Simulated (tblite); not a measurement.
# CH5BSSi (SMILES BC1[SiH2]S1) at IPEA1-xTB

Aim: the vertical singlet–triplet gap of CH5BSSi at IPEA1-xTB, from 2 runs. Input form: a Python script.

The results are computed with tblite 0.8.0.

34 further runs of the same task are left out: 34 set aside as unsound or not needed.

## Step 1: Starting point

The species is CH5BSSi (9 atoms), meant as a singlet with charge 0. SMILES: `BC1[SiH2]S1`. The coordinates come from a GFN2-xTB relaxation.

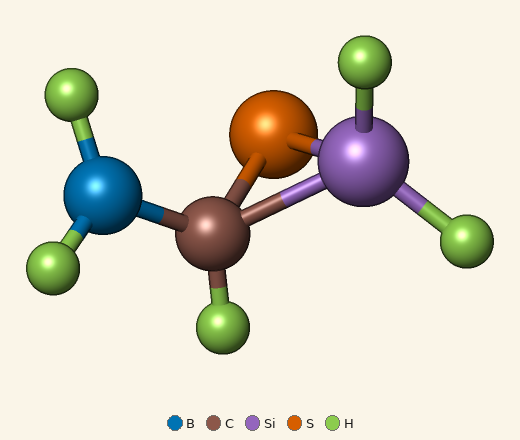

The structure, seen from a chosen angle (boron blue, carbon brown, silicon purple, sulfur orange, hydrogen green).

## Step 2: Energy and forces at IPEA1-xTB

The input, xtb_job.py:

```python
import json
import numpy as np
from tblite.interface import Calculator

symbols = ["B", "C", "Si", "S", "H", "H", "H", "H", "H"]
numbers = np.array([5, 6, 14, 16, 1, 1, 1, 1, 1])
positions = np.array([  # bohr
    [0.175726, 2.595690, -1.293253],
    [-1.216832, 0.292057, -0.298142],
    [0.735103, -2.225001, 1.388986],
    [-1.113597, -2.796341, -2.075411],
    [1.794427, 2.391354, -2.779352],
    [-0.338431, 4.576539, -0.455254],
    [-3.072600, 0.517690, 0.543315],
    [3.463774, -2.020873, 1.357277],
    [-0.427569, -3.331134, 3.611852],
])

calculator = Calculator("IPEA1-xTB", numbers, positions, charge=0, uhf=0)
calculator.set("accuracy", 0.1)
calculator.add("spin-polarization", 1.0)
sp = calculator.singlepoint()

print(f"Total energy: {sp.get('energy'):.8f} Eh")
eps = np.atleast_2d(sp.get("orbital-energies")) * 27.211386
occ = np.atleast_2d(sp.get("orbital-occupations"))
filled = occ.sum(axis=0) if eps.shape[0] == 1 else occ[0]
homo = np.nonzero(filled > 0.5)[0].max()
print(f"HOMO {eps[0, homo]:.4f} eV")
if homo + 1 < eps.shape[1]:
    print(f"LUMO {eps[0, homo + 1]:.4f} eV, gap {eps[0, homo + 1] - eps[0, homo]:.4f} eV")
mu = sp.get("dipole") * 2.541746
print(f"dipole: {np.linalg.norm(mu):.4f} D, components " + " ".join(f"{c:.4f}" for c in mu))
q = sp.get("charges")
g = sp.get("gradient")
print("atom     charge      dE/dx        dE/dy        dE/dz   (Eh/bohr)")
for i, s in enumerate(symbols):
    print(f"{s:<2}{i + 1:<3} {q[i]:9.4f} {g[i, 0]:12.7f} {g[i, 1]:12.7f} {g[i, 2]:12.7f}")
print(f"gradient norm {np.linalg.norm(g):.6f} Eh/bohr")
out = {k: np.asarray(sp.get(k)).tolist() for k in ("energy", "gradient", "charges", "dipole", "orbital-energies", "orbital-occupations")}
out.update(symbols=symbols, positions=(positions * 0.529177210903).tolist())
json.dump(out, open("results.json", "w"))
```

Command:

```console
$ python xtb_job.py
```

Log:

```text
------------------------------------------------------------
  cycle        total energy    energy error   density error
------------------------------------------------------------
      1     -12.42247910608  -1.2582394E+01   3.4027133E-01
      2     -12.46432589213  -4.1846786E-02   2.0277867E-01
      3     -12.42953611728   3.4789775E-02   9.9211746E-02
      4     -12.46761570427  -3.8079587E-02   3.0693743E-02
      5     -12.47761493157  -9.9992273E-03   3.0223525E-03
      6     -12.47766224873  -4.7317159E-05   1.1658007E-03
      7     -12.47766673849  -4.4897577E-06   5.5130109E-04
      8     -12.47766814827  -1.4097866E-06   1.0070026E-04
      9     -12.47766816021  -1.1933469E-08   4.6113213E-05
     10     -12.47766816927  -9.0665004E-09   4.2249757E-06
     11     -12.47766816926   1.4861001E-11   1.7962533E-06
------------------------------------------------------------

 total:                                   0.025 sec
Total energy: -12.47766817 Eh
HOMO -11.7516 eV
LUMO -7.2835 eV, gap 4.4682 eV
dipole: 3.9293 D, components 0.5176 -1.4770 3.6042
atom     charge      dE/dx        dE/dy        dE/dz   (Eh/bohr)
B 1     -0.0970    0.0059371    0.0092053   -0.0052016
C 2     -0.0304   -0.0004794   -0.0188591   -0.0054647
Si3      0.2576    0.0029857    0.0115680    0.0112901
S 4     -0.1213   -0.0131348    0.0133210   -0.0121246
H 5     -0.0240   -0.0088755    0.0003168    0.0089563
H 6     -0.0308    0.0019628   -0.0109704   -0.0035422
H 7      0.0759    0.0063521   -0.0010747   -0.0021362
H 8     -0.0151    0.0136144    0.0024231   -0.0021798
H 9     -0.0150   -0.0083623   -0.0059299    0.0104025
gradient norm 0.045290 Eh/bohr
```

Run time: 0.39 s. Hardware: 1 thread of Intel Xeon at 2.50GHz (Skylake/Cascade Lake), shared host.

## Step 3: The triplet at the same level

The input, molecule.xyz:

```xyz
9

B      0.092990     1.373580    -0.684360
C     -0.643920     0.154550    -0.157770
Si     0.389000    -1.177420     0.735020
S     -0.589290    -1.479760    -1.098260
H      0.949570     1.265450    -1.470770
H     -0.179090     2.421800    -0.240910
H     -1.625950     0.273950     0.287510
H      1.832950    -1.069400     0.718240
H     -0.226260    -1.762760     1.911310
```

The input, run.py:

```python
# IPEA1-xTB energy and gradient
import json
import numpy as np
from tblite.interface import Calculator
from tblite.interface import symbols_to_numbers

symbols = list(map(str, np.loadtxt("molecule.xyz", skiprows=2, usecols=0, dtype=str, ndmin=1)))
numbers = np.array(symbols_to_numbers(symbols))
positions = np.loadtxt("molecule.xyz", skiprows=2, usecols=(1, 2, 3), ndmin=2) / 0.5291772

tb = Calculator("IPEA1-xTB", numbers, positions, charge=0, uhf=2)
tb.set("verbosity", 0)
tb.set("accuracy", 0.1)
tb.add("spin-polarization", 1.0)
wfn = tb.singlepoint()

print(f"Energy: {wfn.get('energy') * 2625.4996:.8f} kJ/mol")
eps = np.atleast_2d(wfn.get("orbital-energies")) * 27.211386
occ = np.atleast_2d(wfn.get("orbital-occupations"))
filled = occ.sum(axis=0) if eps.shape[0] == 1 else occ[0]
homo = np.nonzero(filled > 0.5)[0].max()
print(f"HOMO {eps[0, homo]:.4f} eV")
if homo + 1 < eps.shape[1]:
    print(f"LUMO {eps[0, homo + 1]:.4f} eV, gap {eps[0, homo + 1] - eps[0, homo]:.4f} eV")
mu = wfn.get("dipole") * 2.541746
print(f"|mu|: {np.linalg.norm(mu):.4f} D, components " + " ".join(f"{c:.4f}" for c in mu))
q = wfn.get("charges")
g = wfn.get("gradient")
print("atom     charge      dE/dx        dE/dy        dE/dz   (Eh/bohr)")
for i, s in enumerate(symbols):
    print(f"{s:<2}{i + 1:<3} {q[i]:9.4f} {g[i, 0]:12.7f} {g[i, 1]:12.7f} {g[i, 2]:12.7f}")
print(f"gradient norm {np.linalg.norm(g):.6f} Eh/bohr")
out = {k: np.asarray(wfn.get(k)).tolist() for k in ("energy", "gradient", "charges", "dipole", "orbital-energies", "orbital-occupations")}
out.update(symbols=symbols, positions=(positions * 0.529177210903).tolist())
json.dump(out, open("results.json", "w"))
```

Command:

```console
$ python run.py
```

Log:

```text
Energy: -32326.91142109 kJ/mol
HOMO -7.4675 eV
LUMO -6.6040 eV, gap 0.8635 eV
|mu|: 2.9717 D, components -0.9118 -2.0897 1.9059
atom     charge      dE/dx        dE/dy        dE/dz   (Eh/bohr)
B 1     -0.1597   -0.0091451   -0.0131857    0.0034190
C 2      0.0129    0.0139040   -0.0047025   -0.0056319
Si3      0.1783   -0.0265491    0.0289917   -0.0263240
S 4     -0.0175    0.0077953    0.0072488    0.0101621
H 5     -0.0302   -0.0095724    0.0023203    0.0073410
H 6     -0.0321    0.0090055   -0.0105706    0.0007114
H 7      0.0799    0.0079468   -0.0051043    0.0009891
H 8     -0.0145    0.0142289   -0.0014301   -0.0024225
H 9     -0.0170   -0.0076139   -0.0035677    0.0117558
gradient norm 0.061846 Eh/bohr
```

Wall time 0.39 s (1 thread of Intel Xeon at 2.50GHz (Skylake/Cascade Lake), shared host).

## Step 4: Outcome

At IPEA1-xTB:

```
                                        quantity         value
                           singlet: total energy  -12.47767 Eh
                          singlet: dipole moment        3.93 D
                            singlet: HOMO energy     -11.75 eV
                            singlet: LUMO energy      -7.28 eV
                          singlet: HOMO–LUMO gap       4.47 eV
               singlet: largest force on an atom    1.146 eV/Å
                           triplet: total energy  -12.31267 Eh
                          triplet: dipole moment        2.97 D
  triplet: HOMO energy (as the program lists it)      -7.47 eV
  triplet: LUMO energy (as the program lists it)      -6.60 eV
               triplet: largest force on an atom    2.433 eV/Å
vertical energy of the triplet above the singlet      4.490 eV
```

What this shows: At this shape the triplet lies 4.49 eV (433 kJ/mol) above the singlet. The largest force (singlet) is 1.15 eV/Å: the shape isn't a stationary point for this species at this level. Mulliken charges (singlet) run from -0.12 on S4 to +0.26 on Si3.
